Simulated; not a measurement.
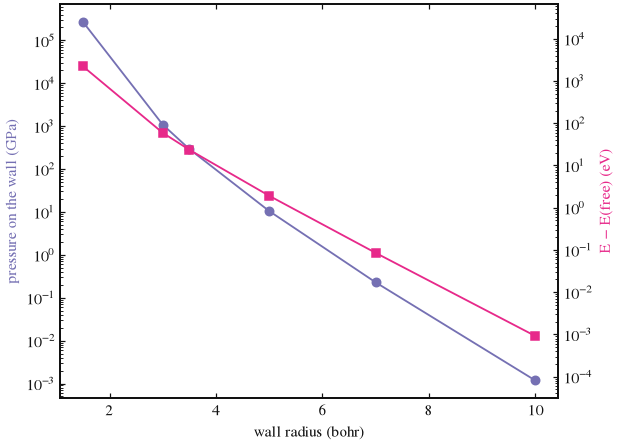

System: atomic roentgenium (Rg), configuration [Rn] 5f14 6d10 7s1 (high spin). It is put inside a hard spherical wall of varying radius. Computed with the in-house radial solver: scalar-relativistic Kohn-Sham, r2SCAN, spin-polarised, spherical densities, finite nucleus. The plot shows the pressure on the wall (left axis) and the energy above the free species (right axis).

Read the pressure and the energy cost of confinement.

Answer. The pressure grows from 0.0012 GPa at 10 bohr through 10 GPa at 5 bohr to 270000 GPa at 1.5 bohr, and the energy above the free species from 0.000918 eV through 1.92 eV to 2226 eV. The pressure is −dE/dV with V = 4πR³/3.

Time and hardware: 8 timed runs behind this took 0.32 to 0.36 s of wall time each (median 0.34 s), on one thread (processor not recorded).
